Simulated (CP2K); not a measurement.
# GFN1-xTB run of GePH3F− (SMILES [F][GeH-][PH2])

What is the energy difference between two shapes of GePH3F− at GFN1-xTB? 

The results are computed with CP2K 2026.2.

3 further runs of the same task are left out: 3 set aside as unsound or not needed.

### Step 1. The molecule

The species is GePH3F− (6 atoms), meant as a singlet with charge -1. SMILES: `[F][GeH-][PH2]`. Geometry: a GFN2-xTB relaxation, a rough one for these elements and not checked as a minimum. This is one conformer, not always the lowest.

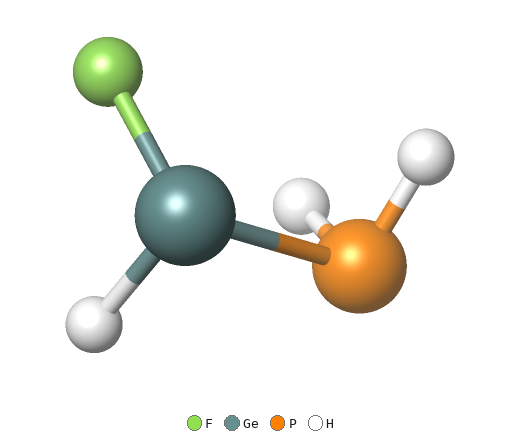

Viewed from a chosen angle; fluorine green, germanium teal, phosphorus orange, hydrogen white.

### Step 2. A single-point energy at GFN1-xTB

File qs.inp:

```
&GLOBAL
 PROJECT_NAME qs
 RUN_TYPE ENERGY
 PRINT_LEVEL MEDIUM
&END GLOBAL
&FORCE_EVAL
 METHOD Quickstep
 &DFT
  CHARGE -1
  &QS
   METHOD XTB
   EPS_DEFAULT 1.0E-10
   &XTB
    GFN_TYPE 1
    CHECK_ATOMIC_CHARGES F
   &END XTB
  &END QS
  &POISSON
   PERIODIC NONE
   POISSON_SOLVER ANALYTIC
  &END POISSON
  &SCF
   SCF_GUESS ATOMIC
   EPS_SCF 1.0E-06
   MAX_SCF 80
   &DIAGONALIZATION
    ALGORITHM STANDARD
   &END DIAGONALIZATION
   &MIXING
    METHOD DIRECT_P_MIXING
    ALPHA 0.4
   &END MIXING
  &END SCF
  &PRINT
   &MOMENTS
    PERIODIC F
    REFERENCE COM
    MAX_MOMENT 1
   &END MOMENTS
   &MO ON
    ENERGIES T
    OCCUPATION_NUMBERS T
    NDIGITS 6
    &EACH
     QS_SCF 0
    &END EACH
    ADD_LAST NUMERIC
   &END MO
   &HIRSHFELD OFF
   &END HIRSHFELD
  &END PRINT
 &END DFT
 &SUBSYS
  &CELL
   ABC 11.2 10.8 11
   PERIODIC NONE
  &END CELL
  &COORD
   F     -1.992760    -0.434340     0.179850
   Ge    -0.247940    -1.315380     0.180590
   P      1.235410     0.634070     0.129080
   H     -0.168730    -1.330970    -1.544590
   H      0.252610     1.445790    -0.367950
   H      0.921410     1.000820     1.423010
  &END COORD
  &TOPOLOGY
   &CENTER_COORDINATES
   &END CENTER_COORDINATES
  &END TOPOLOGY
 &END SUBSYS
&END FORCE_EVAL
```

Run with:

```console
$ OMP_NUM_THREADS=1 cp2k.psmp -i qs.inp > qs.out 2>&1
```

Log:

```text
CP2K| version string:                                       CP2K version 2026.2
[...]
 GLOBAL| Method name                                                        CP2K
[...]
 GLOBAL| Run type                                                         ENERGY
[...]
                             - Atoms:                                          6
[...]
                             - Spherical basis functions:                     28
[...]
 Number of electrons:                                                         20
[...]
     1 P_Mix/Diag. 0.40E+00    0.0     0.71996636       -11.2242848283 -1.12E+01
[...]
    16 DIIS/Diag.  0.13E-05    0.0     0.00000090       -11.2976565986 -6.99E-12
  *** SCF run converged in    16 steps ***
[...]
 TB_DIPOLE| Moment [Debye]          3.28237314      -0.36195340       0.96249643
 TB_DIPOLE| Derivative [a.u.]       0.00000000       0.00000000       0.00000000
[...]
 ENERGY| Total FORCE_EVAL ( QS ) energy [hartree]            -11.297656598638643
[...]
```

It took 0.34 s on 1 thread of Arm Neoverse V1, shared host.

### Step 3. The distorted shape at the same level

File qs.inp:

```
&GLOBAL
   PROJECT_NAME qs
   RUN_TYPE ENERGY
   PRINT_LEVEL MEDIUM
&END GLOBAL

&FORCE_EVAL
   METHOD Quickstep
   &DFT
      CHARGE -1
      ! Quickstep
      &QS
         METHOD XTB
         EPS_DEFAULT 1.0E-10
         &XTB
            GFN_TYPE 1
            CHECK_ATOMIC_CHARGES F
         &END XTB
      &END QS
      &POISSON
         PERIODIC NONE
         POISSON_SOLVER ANALYTIC
      &END POISSON
      ! self-consistent field
      &SCF
         SCF_GUESS ATOMIC
         EPS_SCF 1.0E-06
         MAX_SCF 80
         &DIAGONALIZATION
            ALGORITHM STANDARD
         &END DIAGONALIZATION
         &MIXING
            METHOD DIRECT_P_MIXING
            ALPHA 0.4
         &END MIXING
      &END SCF
      ! extra output
      &PRINT
         &MOMENTS
            PERIODIC F
            REFERENCE COM
            MAX_MOMENT 1
         &END MOMENTS
         &MO ON
            ENERGIES T
            OCCUPATION_NUMBERS T
            NDIGITS 6
            &EACH
               QS_SCF 0
            &END EACH
            ADD_LAST NUMERIC
         &END MO
         &HIRSHFELD OFF
         &END HIRSHFELD
      &END PRINT
   &END DFT
   &SUBSYS
      &CELL
         ABC 11.2 10.7 10.8
         PERIODIC NONE
      &END CELL
      &COORD
         F     -1.994404    -0.404583     0.134181
         Ge    -0.240176    -1.258267     0.056949
         P      1.218250     0.753570     0.167462
         H     -0.160701    -1.288844    -1.527424
         H      0.308352     1.383870    -0.458880
         H      0.891525     0.953750     1.269757
      &END COORD
      &TOPOLOGY
         &CENTER_COORDINATES
         &END CENTER_COORDINATES
      &END TOPOLOGY
   &END SUBSYS
&END FORCE_EVAL
```

Run with:

```console
$ OMP_NUM_THREADS=1 cp2k.psmp -i qs.inp > qs.out 2>&1
```

Log:

```text
CP2K| version string:                                       CP2K version 2026.2
[...]
 GLOBAL| Method name                                                        CP2K
[...]
 GLOBAL| Run type                                                         ENERGY
[...]
                             - Atoms:                                          6
[...]
                             - Spherical basis functions:                     28
[...]
 Number of electrons:                                                         20
[...]
     1 P_Mix/Diag. 0.40E+00    0.0     0.72308595       -11.1913068020 -1.12E+01
[...]
    14 DIIS/Diag.  0.83E-06    0.0     0.00000063       -11.2667755815 -5.42E-13
  *** SCF run converged in    14 steps ***
[...]
 TB_DIPOLE| Moment [Debye]          3.20642427       0.29908873       0.80932796
 TB_DIPOLE| Derivative [a.u.]       0.00000000       0.00000000       0.00000000
[...]
 ENERGY| Total FORCE_EVAL ( QS ) energy [hartree]            -11.266775581500760
[...]
```

Wall time 0.34 s (1 thread of Arm Neoverse V1, shared host).

### Step 4. Summary of results

At GFN1-xTB:

| quantity | value |
| --- | --- |
| first shape: total energy | -11.29766 Eh |
| first shape: HOMO energy | -4.57 eV |
| first shape: dispersion energy | -4.37 kJ/mol |
| distorted shape: total energy | -11.26678 Eh |
| distorted shape: HOMO energy | -4.69 eV |
| distorted shape: dispersion energy | -4.35 kJ/mol |
| energy change with the atoms displaced | 0.840 eV |

**Reading.** With the atoms displaced the energy rises by 0.84 eV (81.1 kJ/mol). The first shape isn't relaxed at this level, so the change isn't measured from a minimum.
